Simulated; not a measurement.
# Geometry relaxation, with input and output: MgBSiH5

System: MgBSiH5, SMILES [MgH][BH][SiH3].
Method: RKS r2SCAN-D4/def2-SVP.

It belongs to a series of runs on one base structure; here: end point B relaxed. Figures and captions count atoms from 1; the log counts them from 0 in places.

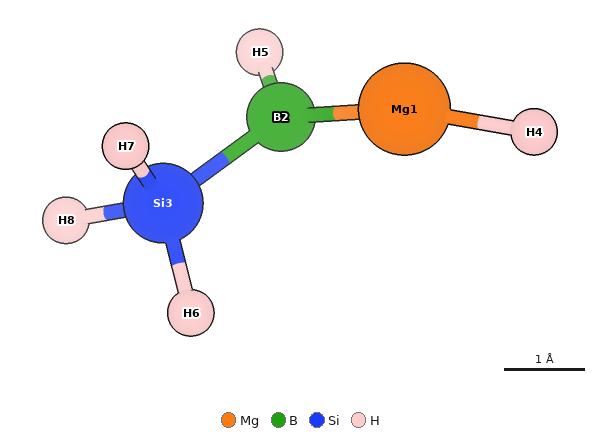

Fig. 1: The input geometry (ball-and-stick view, seen at a tilt; atoms are numbered from 1 in the order of the input). Sticks mark near contacts.

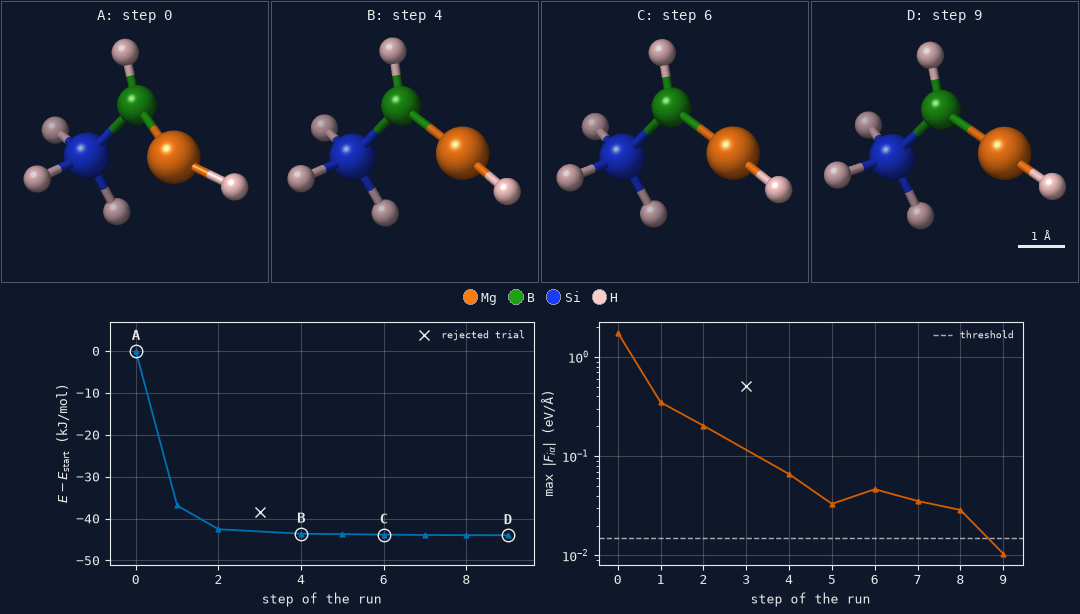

Fig. 2: Frames of the relaxation (ball-and-stick view, seen at a tilt) above the curves, on which the letters mark them (the first geometry is step 0 here and step 1 in the log).

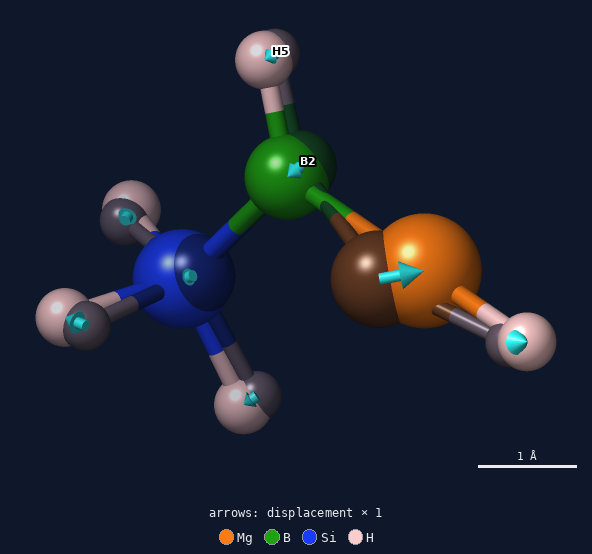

Fig. 3: Start (faint) and end (solid) with the displacements as teal arrows, at true length (ball-and-stick view, seen at a tilt). The two geometries are laid on each other by the best rigid fit. Over 9 geometry steps the energy falls by 44.0 kJ/mol. Largest force component: 1.8 eV/Å at the start, 0.01 eV/Å at the end. The line search rejected the trial step at point 3 (counted from 0) and went back. The largest move after the best rigid fit is that of Mg1, 0.47 Å. By element the largest moves are Mg 0.47 Å, H 0.34 Å, B 0.18 Å, Si 0.16 Å. Distances before and after: Mg1–B2 2.115 → 2.290 Å, B2–Si3 1.946 → 2.004 Å, B2–H5 1.182 → 1.217 Å, Si3–H8 1.477 → 1.501 Å. Among the angles that change: B2–Mg1–H4 151.7° → 179.6°, Mg1–B2–Si3 110.6° → 123.9°, Mg1–B2–H5 127.1° → 121.1°. (Atoms are counted from 1 in the order of the input.)

The input and output of the run follow.

Input:
```yaml
crystal:
  periodic: [false, false, false]
  atoms:
    - { symbol: Mg, position_ang: [-0.99755, 1.30948, -1.41945] }
    - { symbol: B, position_ang: [0.77227, 0.40282, -0.70045] }
    - { symbol: Si, position_ang: [2.24846, 0.71716, -1.92828] }
    - { symbol: H, position_ang: [-2.6304, 1.22871, -1.97099] }
    - { symbol: H, position_ang: [1.06312, 0.20196, 0.42753] }
    - { symbol: H, position_ang: [2.01911, 0.32272, -3.35028] }
    - { symbol: H, position_ang: [2.3999, 2.20959, -1.96404] }
    - { symbol: H, position_ang: [3.60591, 0.20353, -1.65206] }
basis:
  gaussian: { orbitals: def2-SVP }
hamiltonian:
  xc: r2scan
  dispersion: d4
relax:
  f_tol: 0.015
  max_steps: 40
```

Launch command:
```bash
dft run input.yaml --threads 1 --pin off --max-ram 2048MiB --backend cpu --events-out ev --progress --plain --runs-dir out
```

Output:
```
The last accepted step is kept in [file] (removed where the run ends without a failure and the disk answers)
Engine: dft, aarch64-unknown-linux-gnu
Functional definition: r2SCAN
  parameter k0 = 0.174
  parameter k1 = 0.065
  parameter a1 = 4.9479
  exchange = r2scan_x(k0 = k0, k1 = k1, a1 = a1)
  correlation = r2scan_c
819 factors; their error is unknown
mean field evaluation 1: about -14067.5288 eV, gradient 2.3e1 eV
mean field evaluation 2: about -14067.7401 eV, gradient 2.2e1 eV
mean field evaluation 4: about -14069.9429 eV, gradient 8.6e-1 eV
mean field evaluation 8: about -14069.8909 eV, gradient 1.2e-1 eV
mean field evaluation 16: about -14069.8910 eV, gradient 1.9e-5 eV
mean field -14069.89098129 eV, -517.0589566479 hartree, gradient 1.9e-5 eV, S^2 0.000000; 0 other end points of the search recorded, 0 dependent functions left out
the calculation of the forces begins
reference -14069.89099732 eV, -517.0589572369 hartree; 18, 18 occupied and 57, 57 virtual orbitals, 819 factors
relax step   1: F+E_penalty+E_count = -14069.92465955 eV  Δ(F+E_penalty+E_count) = +0.000e0 eV  max|allowed force component| = 1.763e0 eV/Å  Δτ_max = 0.0000 Å  (25 SCF iters, accepted)
these checks for a lower state are left out or cut short: starts, cluster_reference, orbital_swaps, neighbouring_geometries, increment
819 factors; their error is unknown
mean field -14070.27368912 eV, -517.0730209013 hartree, gradient 1.1e-5 eV, S^2 0.000000; 0 other end points of the search recorded, 0 dependent functions left out
the calculation of the forces begins
reference -14070.27370559 eV, -517.0730215063 hartree; 18, 18 occupied and 57, 57 virtual orbitals, 819 factors
relax step   2: F+E_penalty+E_count = -14070.30685682 eV  Δ(F+E_penalty+E_count) = -3.822e-1 eV  max|allowed force component| = 3.494e-1 eV/Å  Δτ_max = 0.1948 Å  (27 SCF iters, accepted)
these checks for a lower state are left out or cut short: starts, cluster_reference, orbital_swaps, neighbouring_geometries, increment
819 factors; their error is unknown
mean field -14070.33273783 eV, -517.0751909013 hartree, gradient 2.4e-5 eV, S^2 0.000000; 0 other end points of the search recorded, 0 dependent functions left out
the calculation of the forces begins
reference -14070.33275456 eV, -517.0751915161 hartree; 18, 18 occupied and 57, 57 virtual orbitals, 819 factors
relax step   3: F+E_penalty+E_count = -14070.36555364 eV  Δ(F+E_penalty+E_count) = -5.870e-2 eV  max|allowed force component| = 2.032e-1 eV/Å  Δτ_max = 0.1479 Å  (26 SCF iters, accepted)
these checks for a lower state are left out or cut short: starts, cluster_reference, orbital_swaps, neighbouring_geometries, increment
819 factors; their error is unknown
mean field evaluation 32: about -14070.3427 eV, gradient 2.1e-1 eV
mean field -14070.28899906 eV, -517.0735835311 hartree, gradient 2.2e-5 eV, S^2 0.000000; 0 other end points of the search recorded, 0 dependent functions left out
the calculation of the forces begins
reference -14070.28901586 eV, -517.0735841484 hartree; 18, 18 occupied and 57, 57 virtual orbitals, 819 factors
relax step   4: F+E_penalty+E_count = -14070.32176257 eV  Δ(F+E_penalty+E_count) = +4.379e-2 eV  max|allowed force component| = 5.149e-1 eV/Å  Δτ_max = 0.1947 Å  (27 SCF iters, rejected (line search))
these checks for a lower state are left out or cut short: starts, cluster_reference, orbital_swaps, neighbouring_geometries, increment
819 factors; their error is unknown
mean field -14070.34399724 eV, -517.0756046767 hartree, gradient 1.1e-5 eV, S^2 0.000000; 0 other end points of the search recorded, 0 dependent functions left out
the calculation of the forces begins
reference -14070.34401403 eV, -517.0756052939 hartree; 18, 18 occupied and 57, 57 virtual orbitals, 819 factors
relax step   5: F+E_penalty+E_count = -14070.37672362 eV  Δ(F+E_penalty+E_count) = -1.117e-2 eV  max|allowed force component| = 6.610e-2 eV/Å  Δτ_max = 0.0947 Å  (26 SCF iters, accepted)
these checks for a lower state are left out or cut short: starts, cluster_reference, orbital_swaps, neighbouring_geometries, increment
819 factors; their error is unknown
mean field -14070.34497730 eV, -517.0756406935 hartree, gradient 8.8e-6 eV, S^2 0.000000; 0 other end points of the search recorded, 0 dependent functions left out
the calculation of the forces begins
reference -14070.34499410 eV, -517.0756413107 hartree; 18, 18 occupied and 57, 57 virtual orbitals, 819 factors
relax step   6: F+E_penalty+E_count = -14070.37769356 eV  Δ(F+E_penalty+E_count) = -9.699e-4 eV  max|allowed force component| = 3.314e-2 eV/Å  Δτ_max = 0.0145 Å  (28 SCF iters, accepted)
these checks for a lower state are left out or cut short: starts, cluster_reference, orbital_swaps, neighbouring_geometries, increment
819 factors; their error is unknown
mean field -14070.34623750 eV, -517.0756870048 hartree, gradient 9.1e-6 eV, S^2 0.000000; 0 other end points of the search recorded, 0 dependent functions left out
the calculation of the forces begins
reference -14070.34625429 eV, -517.0756876221 hartree; 18, 18 occupied and 57, 57 virtual orbitals, 819 factors
relax step   7: F+E_penalty+E_count = -14070.37890440 eV  Δ(F+E_penalty+E_count) = -1.211e-3 eV  max|allowed force component| = 4.650e-2 eV/Å  Δτ_max = 0.0401 Å  (27 SCF iters, accepted)
these checks for a lower state are left out or cut short: starts, cluster_reference, orbital_swaps, neighbouring_geometries, increment
819 factors; their error is unknown
mean field evaluation 64: about -14070.3473 eV, gradient 9.3e-6 eV
mean field -14070.34728370 eV, -517.0757254521 hartree, gradient 9.3e-6 eV, S^2 0.000000; 0 other end points of the search recorded, 0 dependent functions left out
the calculation of the forces begins
reference -14070.34730050 eV, -517.0757260695 hartree; 18, 18 occupied and 57, 57 virtual orbitals, 819 factors
relax step   8: F+E_penalty+E_count = -14070.37986351 eV  Δ(F+E_penalty+E_count) = -9.591e-4 eV  max|allowed force component| = 3.541e-2 eV/Å  Δτ_max = 0.0583 Å  (27 SCF iters, accepted)
these checks for a lower state are left out or cut short: starts, cluster_reference, orbital_swaps, neighbouring_geometries, increment
819 factors; their error is unknown
mean field -14070.34777278 eV, -517.0757434254 hartree, gradient 9.0e-6 eV, S^2 0.000000; 0 other end points of the search recorded, 0 dependent functions left out
the calculation of the forces begins
reference -14070.34778958 eV, -517.0757440429 hartree; 18, 18 occupied and 57, 57 virtual orbitals, 819 factors
relax step   9: F+E_penalty+E_count = -14070.38029120 eV  Δ(F+E_penalty+E_count) = -4.277e-4 eV  max|allowed force component| = 2.877e-2 eV/Å  Δτ_max = 0.0410 Å  (27 SCF iters, accepted)
these checks for a lower state are left out or cut short: starts, cluster_reference, orbital_swaps, neighbouring_geometries, increment
819 factors; their error is unknown
mean field -14070.34791246 eV, -517.0757485586 hartree, gradient 8.8e-6 eV, S^2 0.000000; 0 other end points of the search recorded, 0 dependent functions left out
the calculation of the forces begins
reference -14070.34792926 eV, -517.0757491758 hartree; 18, 18 occupied and 57, 57 virtual orbitals, 819 factors
relax step  10: F+E_penalty+E_count = -14070.38042393 eV  Δ(F+E_penalty+E_count) = -1.327e-4 eV  max|allowed force component| = 1.043e-2 eV/Å  Δτ_max = 0.0174 Å  (28 SCF iters, accepted)
819 factors; their error is unknown
mean field evaluation 96: about -14070.3479 eV, gradient 1.8e-5 eV
mean field -14070.34791246 eV, -517.0757485586 hartree, gradient 8.9e-6 eV, S^2 0.000000; 1 other end points of the search recorded, 0 dependent functions left out
the calculation of the forces begins
reference -14070.34792926 eV, -517.0757491758 hartree; 18, 18 occupied and 57, 57 virtual orbitals, 819 factors
Total energy: -14070.38044073 eV, -517.0769439503 hartree
Atom 0 at    -1.341209     0.997190    -1.405849 Å, force    -0.004029    -0.001090     0.002160 eV/Å
Atom 1 at     0.813339     0.569314    -0.757815 Å, force     0.010433     0.000771     0.005008 eV/Å
Atom 2 at     2.398259     0.723717    -1.974964 Å, force    -0.008323     0.000837    -0.001116 eV/Å
Atom 3 at    -2.949503     1.310760    -1.901364 Å, force     0.005140    -0.000362    -0.001852 eV/Å
Atom 4 at     1.087133     0.343815     0.405928 Å, force    -0.003159     0.002352    -0.005771 eV/Å
Atom 5 at     2.125513     0.428338    -3.420402 Å, force     0.005160     0.000081     0.004874 eV/Å
Atom 6 at     2.679241     2.206324    -1.901821 Å, force     0.001192    -0.007977     0.002458 eV/Å
Atom 7 at     3.668048     0.016513    -1.601732 Å, force    -0.006415     0.005387    -0.005762 eV/Å
Dipole moment:    -0.032155    -0.063967     0.133389 e Å
```

Trajectory as extended XYZ (Å, eV, eV/Å), 10 frames, from step=1 to step=10:
```
8
Properties=species:S:1:pos:R:3:forces:R:3 step=1 energy=-14069.92466
Mg   -0.9976    1.3095   -1.4195   -1.7626  -0.0909  -0.4472
B     0.7723    0.4028   -0.7005    0.7703   0.5069   0.3340
Si    2.2485    0.7172   -1.9283    0.7976  -0.4213  -0.5827
H    -2.6304    1.2287   -1.9710    0.0574   0.3340  -0.0587
H     1.0631    0.2020    0.4275    0.0940  -0.4499   0.6729
H     2.0191    0.3227   -3.3503   -0.2282   0.0359  -0.1853
H     2.3999    2.2096   -1.9640   -0.1841   0.2338   0.1059
H     3.6059    0.2035   -1.6521    0.4556  -0.1485   0.1612
8
Properties=species:S:1:pos:R:3:forces:R:3 step=2 energy=-14070.30686
Mg   -1.1622    1.2056   -1.4113   -0.3494  -0.1300  -0.0225
B     0.8432    0.5493   -0.6608    0.1680  -0.3367   0.2772
Si    2.3405    0.6900   -1.9488    0.0360   0.2164  -0.1731
H    -2.7521    1.3123   -2.0186   -0.0500   0.1368  -0.0427
H     1.0902    0.1327    0.4602   -0.0548   0.1783  -0.0945
H     2.0062    0.3228   -3.3692   -0.0222  -0.0242   0.0733
H     2.4065    2.2015   -1.9636    0.1319   0.0468  -0.0168
H     3.7086    0.1816   -1.6459    0.1406  -0.0874  -0.0009
8
Properties=species:S:1:pos:R:3:forces:R:3 step=3 energy=-14070.36555
Mg   -1.2555    1.0933   -1.3881   -0.0771  -0.0701  -0.0562
B     0.8469    0.5242   -0.6758   -0.0036  -0.1162   0.1575
Si    2.3737    0.7090   -1.9500   -0.0395   0.2032  -0.0861
H    -2.8274    1.3758   -2.0272    0.0695   0.0342   0.0511
H     1.0901    0.1802    0.4698   -0.0195   0.0803  -0.1101
H     2.0181    0.3291   -3.3602    0.0244  -0.0026   0.0285
H     2.4969    2.2212   -1.9668    0.0399  -0.0803  -0.0133
H     3.7381    0.1633   -1.6597    0.0059  -0.0486   0.0285
8
Properties=species:S:1:pos:R:3:forces:R:3 step=4 energy=-14070.32176 accepted=F
Mg   -1.2754    0.9788   -1.3934   -0.0372  -0.1351   0.0235
B     0.8505    0.4749   -0.6938   -0.3298   0.5149  -0.2461
Si    2.3521    0.7662   -2.0000    0.1582  -0.4614   0.4594
H    -2.8348    1.3565   -1.9764   -0.0487   0.0330  -0.0159
H     1.0949    0.3135    0.4818    0.1887  -0.1421  -0.0343
H     2.0724    0.4210   -3.4282   -0.0843   0.0047  -0.0366
H     2.6200    2.2420   -1.9568   -0.0130   0.0933   0.0319
H     3.6012    0.0430   -1.5912    0.1661   0.0926  -0.1819
8
Properties=species:S:1:pos:R:3:forces:R:3 step=5 energy=-14070.37672
Mg   -1.2872    1.0054   -1.4036   -0.0156   0.0144   0.0018
B     0.8401    0.5190   -0.6866   -0.0661   0.0055  -0.0171
Si    2.3738    0.7336   -1.9582    0.0383  -0.0136   0.0337
H    -2.8491    1.3963   -1.9982    0.0350  -0.0192   0.0212
H     1.0978    0.2326    0.4661    0.0151   0.0096  -0.0219
H     2.0369    0.3588   -3.3712   -0.0035   0.0072  -0.0182
H     2.5629    2.2325   -1.9649    0.0049  -0.0178  -0.0011
H     3.7056    0.1178   -1.6414   -0.0082   0.0138   0.0016
8
Properties=species:S:1:pos:R:3:forces:R:3 step=6 energy=-14070.37769
Mg   -1.2931    1.0074   -1.4001   -0.0016  -0.0022  -0.0002
B     0.8341    0.5194   -0.6952   -0.0331   0.0328  -0.0291
Si    2.3751    0.7312   -1.9597    0.0219  -0.0208   0.0165
H    -2.8555    1.3882   -1.9881    0.0023  -0.0062   0.0107
H     1.0968    0.2429    0.4576    0.0145  -0.0062   0.0052
H     2.0460    0.3661   -3.3777    0.0063  -0.0010  -0.0063
H     2.5744    2.2275   -1.9619   -0.0043   0.0063   0.0071
H     3.7030    0.1134   -1.6329   -0.0060  -0.0027  -0.0039
8
Properties=species:S:1:pos:R:3:forces:R:3 step=7 energy=-14070.37890
Mg   -1.3082    1.0076   -1.3982    0.0208  -0.0099   0.0050
B     0.8247    0.5314   -0.7143    0.0097   0.0239  -0.0465
Si    2.3813    0.7295   -1.9641   -0.0081  -0.0315  -0.0025
H    -2.8792    1.3707   -1.9609   -0.0341   0.0050  -0.0042
H     1.0950    0.2635    0.4385    0.0069  -0.0067   0.0285
H     2.0740    0.3773   -3.3914    0.0063   0.0052   0.0173
H     2.5985    2.2226   -1.9505    0.0000   0.0187   0.0059
H     3.6949    0.0934   -1.6171   -0.0016  -0.0049  -0.0034
8
Properties=species:S:1:pos:R:3:forces:R:3 step=8 energy=-14070.37986
Mg   -1.3278    1.0046   -1.4002    0.0146  -0.0086   0.0035
B     0.8157    0.5482   -0.7395    0.0354   0.0144  -0.0354
Si    2.3911    0.7270   -1.9696   -0.0189  -0.0173  -0.0105
H    -2.9176    1.3453   -1.9251   -0.0248   0.0048  -0.0058
H     1.0909    0.2961    0.4167   -0.0041  -0.0026   0.0241
H     2.1069    0.3972   -3.4071    0.0091   0.0034   0.0262
H     2.6371    2.2161   -1.9329   -0.0007   0.0065   0.0073
H     3.6845    0.0614   -1.6002   -0.0106  -0.0005  -0.0096
8
Properties=species:S:1:pos:R:3:forces:R:3 step=9 energy=-14070.38029
Mg   -1.3404    0.9998   -1.4015   -0.0004  -0.0005  -0.0041
B     0.8120    0.5639   -0.7556    0.0288  -0.0016  -0.0114
Si    2.3972    0.7253   -1.9741   -0.0090  -0.0028  -0.0039
H    -2.9437    1.3221   -1.9037   -0.0050   0.0007  -0.0016
H     1.0853    0.3269    0.4055   -0.0011   0.0033   0.0052
H     2.1270    0.4157   -3.4179    0.0012   0.0058   0.0176
H     2.6692    2.2100   -1.9131   -0.0035  -0.0062   0.0018
H     3.6741    0.0323   -1.5977   -0.0110   0.0013  -0.0037
8
Properties=species:S:1:pos:R:3:forces:R:3 step=10 energy=-14070.38042
Mg   -1.3412    0.9972   -1.4058   -0.0040  -0.0011   0.0022
B     0.8133    0.5693   -0.7578    0.0104   0.0008   0.0050
Si    2.3983    0.7237   -1.9750   -0.0083   0.0008  -0.0011
H    -2.9495    1.3108   -1.9014    0.0051  -0.0004  -0.0019
H     1.0871    0.3438    0.4059   -0.0032   0.0024  -0.0058
H     2.1255    0.4283   -3.4204    0.0052   0.0001   0.0049
H     2.6792    2.2063   -1.9018    0.0012  -0.0080   0.0025
H     3.6680    0.0165   -1.6017   -0.0064   0.0054  -0.0058
```

Summary:

- outcome: converged
- total energy: −14070.3804 eV
- mean-field energy: −14070.3479 eV
- largest force (length of the vector) at the end: 0.012 eV/Å
- hardware: 1 thread of Arm Neoverse V1, 24 GiB of memory available, shared host
- wall time: 43 s
- peak memory: 0.15 GiB
